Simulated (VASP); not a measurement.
# BAs: structure and properties in VASP, part 2 of 7

Aim: relax BAs with r2SCAN + rVV10, compute its properties on that cell and hold them against experiment. The start is a cell from a database of measured crystal structures.

VASP 6.6.1, plane waves and PAW; the level of theory is named at each step.

So far. Step 2 (Relaxing cell and atoms (r2SCAN + rVV10)): It ends with forces that vanish by symmetry and a pressure of 0.01 GPa. The volume lies +0.2 % from that of the database's start. The relaxed cell has a = 4.780 Å (conventional setting).

## 3. Single point with fields (r2SCAN + rVV10)

Level of this step: r2SCAN with rVV10; plane waves and PAW (B, As) (VASP).

The relaxed cell gets a fresh self-consistent run, on a basis set for its own volume, to fix the density and to check the remaining stress.

The input, INCAR:

```
SYSTEM = BAs
PREC = Accurate
ENCUT = 420
EDIFF = 1E-06
NELM = 100
ISMEAR = 0
SIGMA = 0.05
LREAL = .FALSE.
ALGO = Normal
METAGGA = R2SCAN
LUSE_VDW = .TRUE.
IVDW_NL = 2
BPARAM = 11.95
CPARAM = 0.0093
LASPH = .TRUE.
NBANDS = 10
LORBIT = 11
LWAVE = .FALSE.
LCHARG = .TRUE.
ISIF = 2
LELF = .TRUE.
LVHAR = .TRUE.
```

The input, POSCAR:

```
BAs
1.0
    0.0000000000      2.3898420644      2.3898420644
    2.3898420644      0.0000000000      2.3898420644
    2.3898420644      2.3898420644      0.0000000000
B As
1 1
Direct
    0.0000000000      0.0000000000      0.0000000000
    0.2500000000      0.2500000000      0.2500000000
```

The input, KPOINTS:

```
Automatic mesh
0
Gamma
7 7 7
0 0 0
```

Potentials, in the order of the species: B and As (PBE family, release 64).

Command:

```
$ mpirun -np 2 vasp_std
```

Log:

```text
[banner, memory and clock lines left out]
running    2 mpi-ranks, on    1 nodes
 distrk:  each k-point on    2 cores,    1 groups
 distr:  one band on    1 cores,    2 groups

 POSCAR found type information on POSCAR B As
 POSCAR found :  2 types and       2 ions
 [... a notice as in an earlier step ...]

 [... a notice as in an earlier step ...]

 LDA part: xc-table for (None), standard interpolation
 POSCAR, INCAR and KPOINTS ok, starting setup
 FFT: planning ... GRIDC
 FFT: planning ... GRID_SOFT
 FFT: planning ... GRID
 WAVECAR not read
 entering main loop
       N       E                     dE             d eps       ncg     rms          rms(c)
Total rVV10 correction in eV:      0.0897774    10.0781823
DAV:   1    -0.171197716971E+01   -0.17120E+01   -0.34139E+03   400   0.615E+02
DAV:   2    -0.231176989771E+02   -0.21406E+02   -0.20585E+02   556   0.101E+02
DAV:   3    -0.237289950383E+02   -0.61130E+00   -0.60992E+00   486   0.163E+01
DAV:   4    -0.237303982533E+02   -0.14032E-02   -0.14032E-02   488   0.887E-01
DAV:   5    -0.237303997938E+02   -0.15405E-05   -0.15406E-05   492   0.303E-02    0.498E+00
Total rVV10 correction in eV:      0.0982655    10.0781822
DAV:   6    -0.221687487480E+02    0.15617E+01   -0.97187E-01   420   0.538E+00    0.281E+00
Total rVV10 correction in eV:      0.1084110    10.0781822
DAV:   7    -0.221339627375E+02    0.34786E-01   -0.18937E-01   464   0.237E+00    0.961E-01
Total rVV10 correction in eV:      0.1154842    10.0781822
DAV:   8    -0.221308899296E+02    0.30728E-02   -0.15916E-02   452   0.966E-01    0.917E-02
Total rVV10 correction in eV:      0.1159904    10.0781822
DAV:   9    -0.221310556004E+02   -0.16567E-03   -0.36001E-04   456   0.150E-01    0.453E-02
Total rVV10 correction in eV:      0.1162867    10.0781822
DAV:  10    -0.221311002244E+02   -0.44624E-04   -0.30843E-05   436   0.540E-02    0.162E-02
Total rVV10 correction in eV:      0.1163661    10.0781822
DAV:  11    -0.221311006265E+02   -0.40206E-06   -0.51744E-06   478   0.210E-02
Total rVV10 correction in eV:      0.1163763    10.0781822
Total rVV10 correction in eV:      0.1163747    10.0781822
   1 F= -.22131101E+02 E0= -.22131101E+02  d E =-.274325E-20
```

It took 9 s on 2 MPI ranks of Intel Xeon 6975P-C (Granite Rapids), shared host; peak memory 0.33 GiB; 17 s of CPU time.

From OUTCAR (step 3):

```text
  LATTYP: Found a face centered cubic cell.
 ALAT       =     4.7796841288

The static configuration has the point symmetry T_d .

 Found     20 irreducible k-points:

   ENCUT  =  420.0 eV  30.87 Ry    5.56 a.u.   5.65  5.65  5.65*2*pi/ulx,y,z

   NELECT =       8.0000    total number of electrons

 E-fermi :   6.3210

 k-point     1 :       0.0000    0.0000    0.0000
  band No.  band energies     occupation
      1     -10.1452      2.00000
      2       6.0086      2.00000
      3       6.0086      2.00000
      4       6.0086      2.00000
      5       9.4431      0.00000
      6       9.4431      0.00000
      7       9.4431      0.00000
      8      11.1345      0.00000
      9      16.2907      0.00000
    ...

 k-point     2 :       0.1429    0.0000    0.0000
  band No.  band energies     occupation
      1      -9.7947      2.00000
      2       3.4938      2.00000
      3       5.4314      2.00000
      4       5.4314      2.00000
      5       9.6287      0.00000
      6      10.2014      0.00000
      7      10.2014      0.00000
      8      12.7478      0.00000
      9      17.4828      0.00000
    ...

  Total        0.0036408      0.0036408      0.0036408     -0.0000000      0.0000000      0.0000000
  in kB        0.2136838      0.2136838      0.2136838     -0.0000000      0.0000000      0.0000000
  external PRESSURE =       0.2136838 kB  Pullay stress =       0.0000000 kB

  energy-cutoff  :      420.00
  volume of cell :       27.30
      direct lattice vectors                 reciprocal lattice vectors
     0.000000000  2.389842064  2.389842064    -0.209218846  0.209218846  0.209218846
     2.389842064  0.000000000  2.389842064     0.209218846 -0.209218846  0.209218846
     2.389842064  2.389842064  0.000000000     0.209218846  0.209218846 -0.209218846

 POSITION                                       TOTAL-FORCE (eV/Angst)
 -----------------------------------------------------------------------------------
      0.00000      0.00000      0.00000         0.000000      0.000000      0.000000
      1.19492      1.19492      1.19492        -0.000000     -0.000000     -0.000000
 -----------------------------------------------------------------------------------
    total drift:                                0.000000      0.000000      0.000000

  FREE ENERGIE OF THE ION-ELECTRON SYSTEM (eV)
  ---------------------------------------------------
  free  energy   TOTEN  =       -22.1311006265 eV

  energy  without entropy=      -22.1311006265  energy(sigma->0) =      -22.13110063

[... 6 parts as in an earlier step ...]

[... 5 further parts left out ...]
```

This step gave:

```yaml
scf_cycles: 11
pressure: 0.02137 GPa
```

Valence electrons inside each PAW sphere by angular momentum. Sphere charges, by row:

```tsv
atom	s (e)	p (e)	d (e)	tot (e)
B1	0.667	1.163	0	1.83
As2	1.17	1.694	0.092	2.956
```

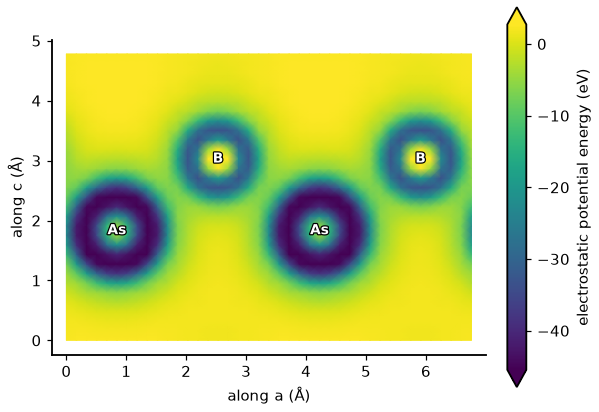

Electrostatic potential energy in the ac plane of a cell with a along [110], b along [-110] and c along [001] of the cube at fractional y = 0.000, with atoms of B and As within 0.2 Å of it. With pseudopotentials it is smooth inside the atoms' cores, unlike the true potential. The map starts off the cell's origin, so that atoms lie inside it.

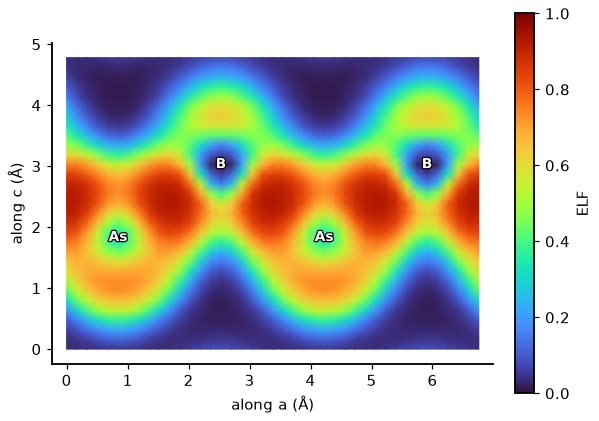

ELF in the ac plane of a cell with a along [110], b along [-110] and c along [001] of the cube at fractional y = 0.000, with atoms of B and As within 0.2 Å of it. It is the smooth field of the valence electrons, not physical close to the nuclei. The map starts off the cell's origin, so that atoms lie inside it.

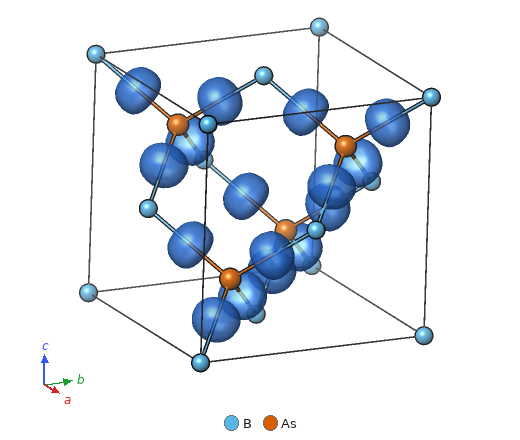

Surface of ELF = 0.85. Bonds to atoms that aren't drawn are left out.

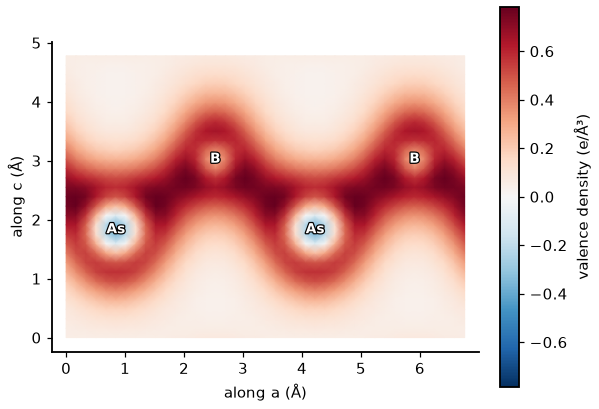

Valence density in the ac plane of a cell with a along [110], b along [-110] and c along [001] of the cube at fractional y = 0.000, with atoms of B and As within 0.2 Å of it. It is the smooth field of the valence electrons, not physical close to the nuclei. The map starts off the cell's origin, so that atoms lie inside it.

In this run the pressure is 0.02 GPa, small enough to go on.

## 4. Bands along the symmetry lines (r2SCAN + rVV10)

The mesh alone shows little of the dispersion and can miss band extrema, so KPOINTS_OPT adds a path through the symmetry points after the self-consistent cycle.

Edit INCAR of step 3 so:

```diff
@@ -15,8 +15,6 @@
 LASPH = .TRUE.
-NBANDS = 10
+NBANDS = 16
 LORBIT = 11
 LWAVE = .FALSE.
-LCHARG = .TRUE.
-ISIF = 2
-LELF = .TRUE.
-LVHAR = .TRUE.
+LCHARG = .FALSE.
+KPAR = 2
```

POSCAR is that of step 3.

KPOINTS is that of step 3.

The input, KPOINTS_OPT:

```
Line mode
16
Line-mode
Reciprocal
  0.00000000   0.00000000   0.00000000 GAMMA
  0.50000000   0.00000000   0.50000000 X

  0.50000000   0.00000000   0.50000000 X
  0.50000000   0.25000000   0.75000000 W

  0.50000000   0.25000000   0.75000000 W
  0.37500000   0.37500000   0.75000000 K

  0.37500000   0.37500000   0.75000000 K
  0.00000000   0.00000000   0.00000000 GAMMA

  0.00000000   0.00000000   0.00000000 GAMMA
  0.50000000   0.50000000   0.50000000 L

  0.50000000   0.50000000   0.50000000 L
  0.62500000   0.25000000   0.62500000 U

  0.62500000   0.25000000   0.62500000 U
  0.50000000   0.25000000   0.75000000 W

  0.50000000   0.25000000   0.75000000 W
  0.50000000   0.50000000   0.50000000 L

  0.50000000   0.50000000   0.50000000 L
  0.37500000   0.37500000   0.75000000 K

  0.62500000   0.25000000   0.62500000 U
  0.50000000   0.00000000   0.50000000 X
```

Command:

```
$ mpirun -np 2 vasp_std
```

Log:

```text
[banner, memory and clock lines left out]
running    2 mpi-ranks, on    1 nodes
 distrk:  each k-point on    1 cores,    2 groups
 distr:  one band on    1 cores,    1 groups

 POSCAR found type information on POSCAR B As
 POSCAR found :  2 types and       2 ions
 [... a notice as in an earlier step ...]

 [... a notice as in an earlier step ...]

 LDA part: xc-table for (None), standard interpolation
 POSCAR, INCAR and KPOINTS ok, starting setup
 FFT: planning ... GRIDC
 FFT: planning ... GRID_SOFT
 FFT: planning ... GRID
 WAVECAR not read
 entering main loop
       N       E                     dE             d eps       ncg     rms          rms(c)
Total rVV10 correction in eV:      0.0897774    10.0781823
Total rVV10 correction in eV:      0.0897774    10.0781823
DAV:   1    -0.112229475222E+01   -0.11223E+01   -0.30788E+03   640   0.381E+02
DAV:   2    -0.232191622212E+02   -0.22097E+02   -0.21368E+02   864   0.865E+01
DAV:   3    -0.237296899273E+02   -0.51053E+00   -0.51012E+00   720   0.109E+01
DAV:   4    -0.237303989101E+02   -0.70898E-03   -0.70898E-03   872   0.496E-01
DAV:   5    -0.237303997959E+02   -0.88582E-06   -0.88580E-06   744   0.170E-02    0.498E+00
Total rVV10 correction in eV:      0.0982655    10.0781822
Total rVV10 correction in eV:      0.0982655    10.0781822
DAV:   6    -0.221690920665E+02    0.15613E+01   -0.80296E-01   760   0.336E+00    0.276E+00
Total rVV10 correction in eV:      0.1084698    10.0781822
Total rVV10 correction in eV:      0.1084698    10.0781822
DAV:   7    -0.221335889966E+02    0.35503E-01   -0.15685E-01   792   0.152E+00    0.976E-01
Total rVV10 correction in eV:      0.1155661    10.0781822
Total rVV10 correction in eV:      0.1155661    10.0781822
DAV:   8    -0.221309027024E+02    0.26863E-02   -0.12915E-02   808   0.625E-01    0.928E-02
Total rVV10 correction in eV:      0.1160817    10.0781822
Total rVV10 correction in eV:      0.1160817    10.0781822
DAV:   9    -0.221310780100E+02   -0.17531E-03   -0.55177E-04   696   0.113E-01    0.461E-02
Total rVV10 correction in eV:      0.1163097    10.0781822
Total rVV10 correction in eV:      0.1163097    10.0781822
DAV:  10    -0.221311012297E+02   -0.23220E-04   -0.32709E-05   800   0.297E-02    0.120E-02
Total rVV10 correction in eV:      0.1163579    10.0781822
Total rVV10 correction in eV:      0.1163579    10.0781822
DAV:  11    -0.221311007202E+02    0.50959E-06   -0.50378E-06   800   0.124E-02
Total rVV10 correction in eV:      0.1163754    10.0781822
Total rVV10 correction in eV:      0.1163754    10.0781822
Total rVV10 correction in eV:      0.1163756    10.0781822
Total rVV10 correction in eV:      0.1163756    10.0781822
   1 F= -.22131101E+02 E0= -.22131101E+02  d E =-.330914E-25
 Start KPOINTS_OPT (optional k-point list driver)
k-point batch [1-20\160]
       N       E                     dE             ncg
DAV:   1     0.422847529656E+03   -0.31100E+04      640
DAV:   2    -0.233858517527E+02   -0.44623E+03      832
DAV:   3    -0.365130238839E+02   -0.13127E+02      768
DAV:   4    -0.365333458159E+02   -0.20322E-01      792
DAV:   5    -0.365333714299E+02   -0.25614E-04      792
DAV:   6    -0.365333714813E+02   -0.51376E-07      712
[...]
k-point batch [141-160\160]
       N       E                     dE             ncg
DAV:   1     0.228008295784E+03   -0.61611E+04      640
DAV:   2    -0.225973507279E+03   -0.45398E+03      888
DAV:   3    -0.236787678978E+03   -0.10814E+02      792
DAV:   4    -0.236806345670E+03   -0.18667E-01      792
DAV:   5    -0.236806374039E+03   -0.28369E-04      840
DAV:   6    -0.236806374105E+03   -0.66398E-07      672
```

The job ended after 24 s (2 MPI ranks; peak memory 0.39 GiB; 47 s of CPU time).

OUTCAR, selected parts (step 4):

```text
The static configuration has the point symmetry T_d .

 Found     20 irreducible k-points:

   k-points           NKPTS =     20   k-points in BZ     NKDIM =     20   number of bands    NBANDS=     16

   NELECT =       8.0000    total number of electrons

 E-fermi :   6.3635

 k-point     1 :       0.0000    0.0000    0.0000
  band No.  band energies     occupation
      1     -10.1452      2.00000
      2       6.0087      2.00000
      3       6.0087      2.00000
      4       6.0087      2.00000
      5       9.4431      0.00000
      6       9.4431      0.00000
      7       9.4431      0.00000
      8      11.1345      0.00000
      9      16.2906      0.00000
    ...

 k-point     2 :       0.1429    0.0000    0.0000
  band No.  band energies     occupation
      1      -9.7946      2.00000
      2       3.4938      2.00000
      3       5.4314      2.00000
      4       5.4314      2.00000
      5       9.6287      0.00000
      6      10.2014      0.00000
      7      10.2014      0.00000
      8      12.7478      0.00000
      9      17.4827      0.00000
    ...

  Total        0.0032850      0.0032850      0.0032850      0.0000000      0.0000000      0.0000000
  in kB        0.1928035      0.1928035      0.1928035      0.0000000      0.0000000      0.0000000
  external PRESSURE =       0.1928035 kB  Pullay stress =       0.0000000 kB

 POSITION                                       TOTAL-FORCE (eV/Angst)
 -----------------------------------------------------------------------------------
      0.00000      0.00000      0.00000        -0.000000     -0.000000     -0.000000
      1.19492      1.19492      1.19492         0.000000      0.000000      0.000000
 -----------------------------------------------------------------------------------
    total drift:                                0.000000      0.000000      0.000000

  FREE ENERGIE OF THE ION-ELECTRON SYSTEM (eV)
  ---------------------------------------------------
  free  energy   TOTEN  =       -22.1311007202 eV

  energy  without entropy=      -22.1311007202  energy(sigma->0) =      -22.13110072

[... 8 parts as in an earlier step ...]

[... 5 further parts left out ...]
```

Spin-orbit coupling is off here; it would split degenerate levels, and it lifts a valence top of As p states by about 0.1 eV.

Numbers from this step:

```yaml
bands: 16
fermi_energy: 6.364 eV
pressure: 0.01928 GPa
least_gap_on_mesh_and_path: 1.335 eV
least_direct_gap_on_mesh_and_path: 3.434 eV
conduction_bottom_at_k: 0.4, 0, 0.4
```

The electronic bands at the labelled points (eV, zero at the valence-band top; v1 is the highest filled band, c1 the lowest empty one):

```tsv
point	v3	v2	v1	c1	c2	c3	c4
Γ	0.00	0.00	0.00	3.43	3.43	3.43	5.13
X	-9.06	-4.31	-4.31	1.58	1.65	12.14	12.14
W	-8.60	-5.74	-5.45	5.65	6.44	7.14	7.39
K	-8.67	-6.23	-3.69	2.24	5.94	9.78	10.38
Γ	0.00	0.00	0.00	3.43	3.43	3.43	5.13
L	-9.25	-1.94	-1.94	2.95	5.04	5.04	9.51
U	-8.67	-6.23	-3.69	2.24	5.94	9.78	10.38
W	-8.60	-5.74	-5.45	5.65	6.44	7.14	7.39
L	-9.25	-1.94	-1.94	2.95	5.04	5.04	9.51
K	-8.67	-6.23	-3.69	2.24	5.94	9.78	10.38
jump to U	-8.67	-6.23	-3.69	2.24	5.94	9.78	10.38
X	-9.06	-4.31	-4.31	1.58	1.65	12.14	12.14
```

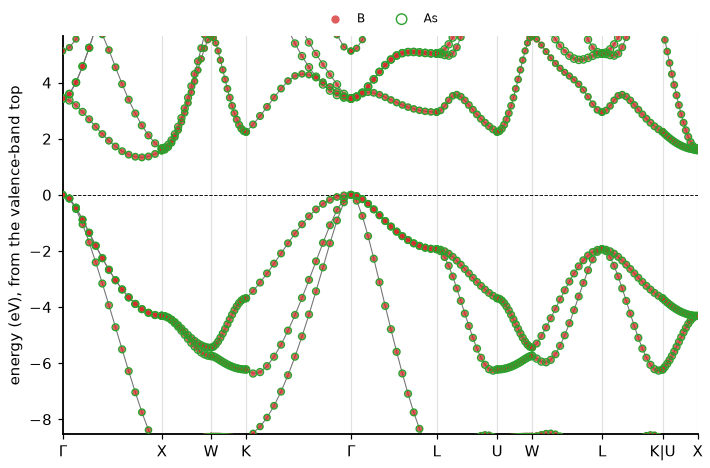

Electronic bands along the path; dots are coloured as in the legend, and their area grows with the weight.

The path lowers the gap by 0.02 eV against the mesh alone, so a band edge lies off the mesh.

[end of part 2 of 7]

[Lines on the potential files, build, host, timing and source positions are cut from VASP's logs without a mark.]

[Logs are printed without paths, hosts, clocks, repeated set-up lines and the standing remarks that a program may print on its own settings, such as how far it seeks lower states.]

[Hosts, paths, dates, database ids (printed as entryN), source tags and the programs' standing remarks are cut or masked in the printed files.]

[A measured line is paired with the nearest computed mode of its activity, which favours agreement.]

[In band tables of VASP the shares of atoms and orbitals are scaled to a sum of 1 inside the atoms' spheres.]
